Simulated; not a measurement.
## Frequency calculation of CF2NSi

CF2NSi, multiplicity 2, SMILES N#C[Si](F)F, computed with HF/6-31G*, UHF.

The geometry was optimised with HF/6-31G*. Figures and captions count atoms from 1; the log counts them from 0 in places.

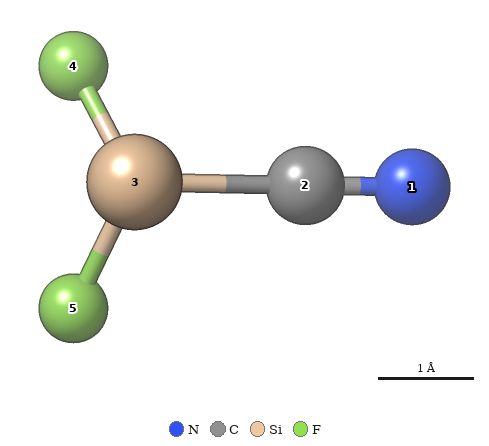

Figure 1. The structure as given in the input (ball-and-stick view, seen on its broad side; atoms are numbered from 1 in the order of the input). Bond lengths as drawn: C–N 1.14 Å, C–Si 1.85 Å and F–Si 1.58 Å.

### Input file
```yaml
basis:
  gaussian: {orbitals: "6-31G*"}
crystal:
  periodic: [false, false, false]
  atoms:
    - symbol: N
      position_ang: [1.408484, -1.093252, 1.370528]
    - symbol: C
      position_ang: [0.758028, -0.574429, 0.594771]
    - symbol: Si
      position_ang: [-0.193779, 0.216241, -0.785326]
    - symbol: F
      position_ang: [-1.651167, -0.380609, -0.747813]
    - symbol: F
      position_ang: [-0.271767, 1.758448, -0.473660]
magnetization: {spin_polarized: true, initial_magnetization: 1}
hamiltonian: {xc: hf}
phonons: {temperatures: {t_min: 298.15, t_max: 298.15, t_step: 1}}
```

Command:
```bash
dft run job.yaml --threads 1 --pin off --max-ram 3480MiB --events-out events.jsonl --progress --plain --runs-dir runs
```

### Output
```
Functional definition: HF
  name "HF"
  exchange = exact_x
  correlation = 0
766 factors; integrals over basis functions are off by at most 2.0e-4 eV
mean field evaluation 1: about -15783.6763 eV, gradient 3.0e1 eV
mean field evaluation 2: about -15783.7654 eV, gradient 3.0e1 eV
mean field evaluation 4: about -15787.8107 eV, gradient 3.4e0 eV
mean field evaluation 8: about -15787.9283 eV, gradient 4.4e-1 eV
mean field evaluation 16: about -15776.8901 eV, gradient 2.5e1 eV
mean field evaluation 32: about -15787.8803 eV, gradient 5.1e-1 eV
mean field -15787.93197665 eV, -580.1957986972 hartree, gradient 4.2e-5 eV, S^2 0.754107; 0 other end points of the search recorded, 0 dependent functions left out
the calculation of the forces begins
reference -15787.93197665 eV, -580.1957986972 hartree; 23, 22 occupied and 56, 57 virtual orbitals, 766 factors
these checks for a lower state are left out or cut short: stability, starts, cluster_reference, orbital_swaps, neighbouring_geometries, increment
766 factors; integrals over basis functions are off by at most 2.0e-4 eV
mean field evaluation 64: about -15787.9317 eV, gradient 1.2e-1 eV
mean field -15787.93182397 eV, -580.1957930864 hartree, gradient 9.7e-6 eV, S^2 0.754228; 0 other end points of the search recorded, 0 dependent functions left out
[... from here on the field's lines of each further geometry are left out, up to the last ...]
the calculation of the forces begins
reference -15787.93196510 eV, -580.1957982728 hartree; 23, 22 occupied and 56, 57 virtual orbitals, 766 factors
these checks for a lower state are left out or cut short: stability, starts, cluster_reference, orbital_swaps, neighbouring_geometries, increment
766 factors; integrals over basis functions are off by at most 2.0e-4 eV
mean field -15787.93196691 eV, -580.1957983392 hartree, gradient 1.7e-6 eV, S^2 0.754118; 0 other end points of the search recorded, 0 dependent functions left out
the calculation of the forces begins
reference -15787.93196691 eV, -580.1957983392 hartree; 23, 22 occupied and 56, 57 virtual orbitals, 766 factors
Total energy: -15787.93197665 eV, -580.1957986972 hartree
Atom 0 at     1.408484    -1.093252     1.370528 Å, force     0.000218    -0.000263     0.000435 eV/Å
Atom 1 at     0.758028    -0.574429     0.594771 Å, force     0.000015     0.000259    -0.001117 eV/Å
Atom 2 at    -0.193779     0.216241    -0.785326 Å, force     0.001489    -0.001146     0.001402 eV/Å
Atom 3 at    -1.651167    -0.380609    -0.747813 Å, force    -0.000900     0.000554    -0.000371 eV/Å
Atom 4 at    -0.271767     1.758448    -0.473660 Å, force    -0.000822     0.000596    -0.000349 eV/Å
Dipole moment:    -0.067540     0.117067    -0.573709 e Å
Vibrations: 153.68 212.43 313.83 400.63 449.89 649.73 953.85 1046.79 2556.46 cm⁻¹, zero-point energy 0.417659 eV
```

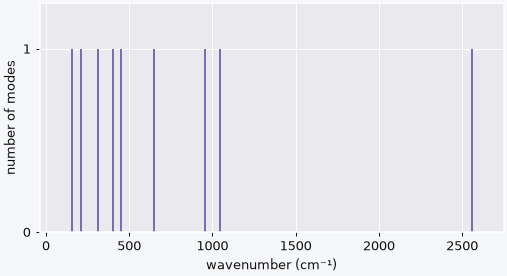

Figure 2. Harmonic vibrational wavenumbers from the force constants; neighbouring modes closer than 11 cm⁻¹ are counted in one stick. 9 modes from 154 to 2556 cm⁻¹, none imaginary.

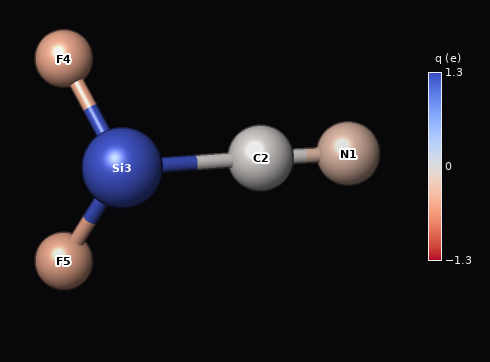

Figure 3. Mulliken charges, as the colour of each atom (ball-and-stick view, seen at a tilt; atoms are numbered from 1 in the order of the input; Mulliken charges depend strongly on the basis). By element: N −0.28, C −0.03, Si +1.24 and F −0.47 e.

### Summary

- outcome: converged
- total energy: −580.195799 hartree
- basis functions: 79
- largest force: 0.002 eV/Å
- ⟨S²⟩: 0.754
- zero-point energy: 0.015349 hartree
- dipole moment: 2.83 D
- wavenumbers, lowest and highest: 154 and 2556 cm⁻¹
- hardware: 1 thread of Intel Xeon @ 2.90GHz (Ice Lake), 16 GiB of memory available, shared host
- wall time: 31 s
- peak memory: 0.2 GiB
